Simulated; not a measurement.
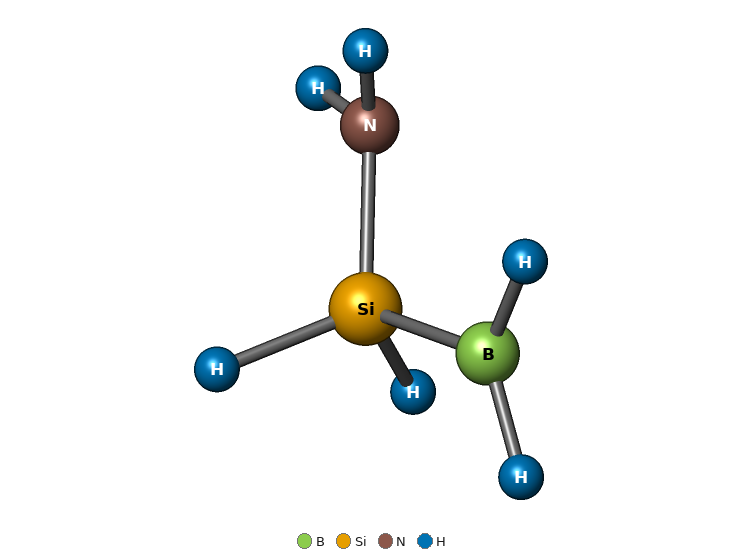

Harmonic vibrations computed with RKS PBE0-D4/def2-TZVP at a stationary point of the same level.

> Minimum or transition state?

A minimum: no imaginary frequency, and the lowest mode lies at 160 cm⁻¹.

> List the wavenumbers.

21 modes: 160, 167, 228, 381, 406, 579, 641, 720, 794, 863, 915, 932, 954, 1171, 1583, 2109, 2201, 2579, 2662, 3601, 3694 cm⁻¹.

Time and hardware: the PBE0-D4/def2-TZVP vibrational analysis behind this (9 atoms in its input) took 73 s of wall time on 2 threads of Arm Neoverse V1. The host was shared, so the time is rough. The program was a development build.
